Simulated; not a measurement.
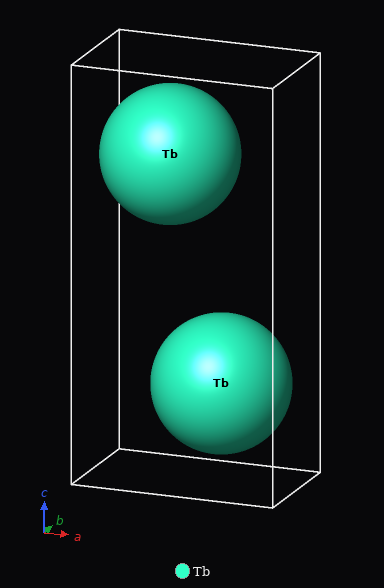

An orthographic spheres-only view of the structure, slightly off an axis. The edges of the conventional unit cell are marked.

Cell parameters: a = 3.46 Å, b = 3.46 Å, c = 5.55 Å, α = 90.00°, β = 90.00°, γ = 120.00°.

Question: How many atoms belong to the cell?

Answer: 2 (terbium), counting shared atoms by their share.

Question: Space group?

Answer: P6_3/mmc (No. 194), with Tb on 2d.

Question: Which prototype does it follow?

Answer: Hexagonal close-packed (Mg type).

Source of the structure: the standard structure of this element. It was relaxed at fixed volume with DFT PBEsol, scalar-relativistic, plane waves, PAW.

Time and hardware: the PBEsol fixed-volume relaxation behind this (2 atoms in its input) needed 2.5 min on 4 threads (processor not recorded). The program was a development build.
